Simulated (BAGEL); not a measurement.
# C6H8 (SMILES C1=CC2CC2C1) at HF/STO-3G (density fitting with cc-pvqz-jkfit)

Aim: the vertical ionisation energy of C6H8 at HF/STO-3G (density fitting with cc-pvqz-jkfit), from 2 runs. 

The results are computed with BAGEL 1.2.2.

2 further runs of the same task are left out: 2 set aside as unsound or not needed. Runs told in other sessions of the task aren't counted.

**1. The structure to begin with**

C6H8: 14 atoms, total charge 0, spin state singlet. SMILES: `C1=CC2CC2C1`. The coordinates come from a PBE0-D4/def2-TZVP relaxation. This is one conformer, not always the lowest.

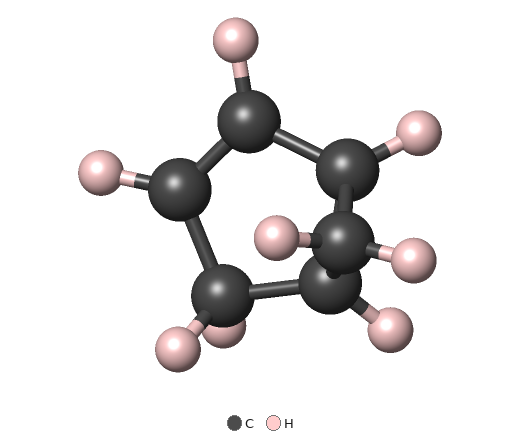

The structure, seen from a chosen angle (carbon dark grey, hydrogen pink).

**2. The energy at HF/STO-3G (density fitting with cc-pvqz-jkfit)**

Input file job.json:

```json
{ "bagel": [

{
  "title": "molecule",
  "basis": "sto-3g",
  "df_basis": "cc-pvqz-jkfit",
  "angstrom": "true",
  "geometry": [
    { "atom": "C", "xyz": [       0.120480,       1.147010,       0.986880 ] },
    { "atom": "C", "xyz": [      -0.555550,       1.319690,      -0.146750 ] },
    { "atom": "C", "xyz": [      -0.776700,       0.035530,      -0.854220 ] },
    { "atom": "C", "xyz": [       0.483690,      -0.659070,      -1.297280 ] },
    { "atom": "C", "xyz": [      -0.123560,      -1.009730,       0.023300 ] },
    { "atom": "C", "xyz": [       0.399670,      -0.305620,       1.261530 ] },
    { "atom": "H", "xyz": [       0.456960,       1.944230,       1.639040 ] },
    { "atom": "H", "xyz": [      -0.876720,       2.276000,      -0.542520 ] },
    { "atom": "H", "xyz": [      -1.698580,      -0.149480,      -1.392340 ] },
    { "atom": "H", "xyz": [       1.394370,      -0.070430,      -1.313020 ] },
    { "atom": "H", "xyz": [       0.399820,      -1.397260,      -2.086150 ] },
    { "atom": "H", "xyz": [      -0.567490,      -1.991530,       0.126500 ] },
    { "atom": "H", "xyz": [       1.465700,      -0.496140,       1.430170 ] },
    { "atom": "H", "xyz": [      -0.122090,      -0.643190,       2.164830 ] }
  ]
},

{ "title": "hf" },

{ "title": "print", "file": "orbitals.molden", "orbitals": "true" }

]}
```

The run is started by

```bash
$ BAGEL_NUM_THREADS=1 BAGEL job.json > job.out
```

The program printed:

```text
* using 1 threads per process

  ===============================================================
  ===============================================================

  *** Geometry ***

  { "atom" : "C", "xyz" : [      0.227674,      2.167535,      1.864933 ] },
  { "atom" : "C", "xyz" : [     -1.049837,      2.493853,     -0.277317 ] },
  { "atom" : "C", "xyz" : [     -1.467750,      0.067142,     -1.614242 ] },
  { "atom" : "C", "xyz" : [      0.914042,     -1.245462,     -2.451504 ] },
  { "atom" : "C", "xyz" : [     -0.233495,     -1.908113,      0.044031 ] },
  { "atom" : "C", "xyz" : [      0.755267,     -0.577538,      2.383946 ] },
  { "atom" : "H", "xyz" : [      0.863529,      3.674062,      3.097337 ] },
  { "atom" : "H", "xyz" : [     -1.656761,      4.301017,     -1.025214 ] },
  { "atom" : "H", "xyz" : [     -3.209851,     -0.282476,     -2.631141 ] },
  { "atom" : "H", "xyz" : [      2.634977,     -0.133093,     -2.481248 ] },
  { "atom" : "H", "xyz" : [      0.755550,     -2.640439,     -3.942252 ] },
  { "atom" : "H", "xyz" : [     -1.072401,     -3.763446,      0.239050 ] },
  { "atom" : "H", "xyz" : [      2.769772,     -0.937569,      2.702630 ] },
  { "atom" : "H", "xyz" : [     -0.230717,     -1.215453,      4.090936 ] },

  Number of auxiliary basis functions:     1044

  Since a DF basis is specified, we compute 2- and 3-index integrals:
    o Being stored without compression. Storage requirement is 0.012 GB

  Number of basis functions:       38
  Number of electrons      :       44

    * METHOD: MOLECULE                             1.33

  *** RHF ***

  === Nuclear Repulsion ===
   227.2213991941

      * DIIS with orbital gradients will be used.

  === RHF iteration (sto-3g) ===
      0       -228.99580914          0.00718523           0.09
      1       -229.03307789          0.00186044           0.09
      2       -229.03562759          0.00030028           0.09
      3       -229.03567635          0.00003940           0.09
      4       -229.03567719          0.00001543           0.09
      5       -229.03567734          0.00000387           0.09
      6       -229.03567735          0.00000109           0.09
      7       -229.03567735          0.00000044           0.09
      8       -229.03567735          0.00000012           0.09
      9       -229.03567735          0.00000003           0.09
     10       -229.03567735          0.00000001           0.09
    * SCF iteration converged.

    * Permanent dipole moment:
           (   -0.013028,     0.049852,    -0.017823) a.u.

    * METHOD: HF                                   1.16

    * METHOD: PRINT                                0.00

  ===============================================================
```

Wall time 2.6 s (1 thread of Arm Neoverse V1, shared host); peak memory 0.12 GiB.

**3. The doublet cation, same level**

Input file calc.json:

```json
{ "bagel" : [

{
  "title" : "molecule",
  "basis" : "sto-3g",
  "df_basis" : "cc-pvqz-jkfit",
  "angstrom" : true,
  "geometry" : [
    { "atom" : "C", "xyz" : [       0.120480,       1.147010,       0.986880 ] },
    { "atom" : "C", "xyz" : [      -0.555550,       1.319690,      -0.146750 ] },
    { "atom" : "C", "xyz" : [      -0.776700,       0.035530,      -0.854220 ] },
    { "atom" : "C", "xyz" : [       0.483690,      -0.659070,      -1.297280 ] },
    { "atom" : "C", "xyz" : [      -0.123560,      -1.009730,       0.023300 ] },
    { "atom" : "C", "xyz" : [       0.399670,      -0.305620,       1.261530 ] },
    { "atom" : "H", "xyz" : [       0.456960,       1.944230,       1.639040 ] },
    { "atom" : "H", "xyz" : [      -0.876720,       2.276000,      -0.542520 ] },
    { "atom" : "H", "xyz" : [      -1.698580,      -0.149480,      -1.392340 ] },
    { "atom" : "H", "xyz" : [       1.394370,      -0.070430,      -1.313020 ] },
    { "atom" : "H", "xyz" : [       0.399820,      -1.397260,      -2.086150 ] },
    { "atom" : "H", "xyz" : [      -0.567490,      -1.991530,       0.126500 ] },
    { "atom" : "H", "xyz" : [       1.465700,      -0.496140,       1.430170 ] },
    { "atom" : "H", "xyz" : [      -0.122090,      -0.643190,       2.164830 ] }
  ]
},

{
  "title" : "uhf",
  "charge" : 1,
  "nopen" : 1
},

{
  "title" : "print",
  "file" : "orbitals.molden",
  "orbitals" : true
}

]}
```

The run is started by

```bash
$ BAGEL_NUM_THREADS=1 BAGEL calc.json > calc.out
```

The program printed:

```text
* using 1 threads per process

  ===============================================================
  ===============================================================

  *** Geometry ***

  { "atom" : "C", "xyz" : [      0.227674,      2.167535,      1.864933 ] },
  { "atom" : "C", "xyz" : [     -1.049837,      2.493853,     -0.277317 ] },
  { "atom" : "C", "xyz" : [     -1.467750,      0.067142,     -1.614242 ] },
  { "atom" : "C", "xyz" : [      0.914042,     -1.245462,     -2.451504 ] },
  { "atom" : "C", "xyz" : [     -0.233495,     -1.908113,      0.044031 ] },
  { "atom" : "C", "xyz" : [      0.755267,     -0.577538,      2.383946 ] },
  { "atom" : "H", "xyz" : [      0.863529,      3.674062,      3.097337 ] },
  { "atom" : "H", "xyz" : [     -1.656761,      4.301017,     -1.025214 ] },
  { "atom" : "H", "xyz" : [     -3.209851,     -0.282476,     -2.631141 ] },
  { "atom" : "H", "xyz" : [      2.634977,     -0.133093,     -2.481248 ] },
  { "atom" : "H", "xyz" : [      0.755550,     -2.640439,     -3.942252 ] },
  { "atom" : "H", "xyz" : [     -1.072401,     -3.763446,      0.239050 ] },
  { "atom" : "H", "xyz" : [      2.769772,     -0.937569,      2.702630 ] },
  { "atom" : "H", "xyz" : [     -0.230717,     -1.215453,      4.090936 ] },

  Number of auxiliary basis functions:     1044

  Since a DF basis is specified, we compute 2- and 3-index integrals:
    o Being stored without compression. Storage requirement is 0.012 GB

  Number of basis functions:       38
  Number of electrons      :       44

    * METHOD: MOLECULE                             1.34

  *** Open-shell HF ***

  === Nuclear Repulsion ===
   227.2213991941

      * DIIS with orbital gradients will be used.

  === UHF iteration (sto-3g) ===
      0       -228.71434529          0.02124849           0.17
      1       -228.78807238          0.00489032           0.17
      2       -228.79383143          0.00205935           0.18
      3       -228.79576802          0.00127431           0.17
      4       -228.79684611          0.00076496           0.17
      5       -228.79746880          0.00021852           0.18
      6       -228.79752506          0.00010275           0.17
      7       -228.79754089          0.00006551           0.17
      8       -228.79754779          0.00003907           0.17
      9       -228.79755045          0.00001713           0.17
     10       -228.79755081          0.00000605           0.17
     11       -228.79755086          0.00000304           0.17
     12       -228.79755087          0.00000156           0.17
     13       -228.79755087          0.00000071           0.17
     14       -228.79755087          0.00000040           0.17
     15       -228.79755087          0.00000024           0.17
     16       -228.79755087          0.00000012           0.17
     17       -228.79755087          0.00000005           0.17
     18       -228.79755087          0.00000002           0.17
     19       -228.79755087          0.00000001           0.17
     20       -228.79755087          0.00000001           0.18
    * SCF iteration converged.

    * S^2 (UHF) is 0.7562

    * Permanent dipole moment:
           (    0.120811,    -1.063381,    -0.438286) a.u.

    * METHOD: UHF                                  3.84

    * METHOD: PRINT                                0.00

  ===============================================================
```

It took 5.4 s on 1 thread of Arm Neoverse V1, shared host; peak memory 0.12 GiB.

**4. What came out**

At HF/STO-3G (density fitting with cc-pvqz-jkfit):

| quantity | value |
| --- | --- |
| singlet C6H8: total energy | -229.03568 Eh |
| singlet C6H8: dipole moment | 0.14 D |
| singlet C6H8: HOMO energy | -7.55 eV |
| singlet C6H8: LUMO energy | 8.48 eV |
| singlet C6H8: HOMO–LUMO gap | 16.03 eV |
| doublet cation: total energy | -228.79755 Eh |
| doublet cation: ⟨S²⟩ | 0.756 |
| vertical ionisation energy (to the doublet cation) | 6.480 eV |

In words: Removing an electron at fixed nuclei costs 6.48 eV (149 kcal/mol). −ε(HOMO) before ionisation, 7.55 eV, is 1.07 eV above this ionisation energy. In a minimal basis such a difference can be off by several eV, whatever the method.
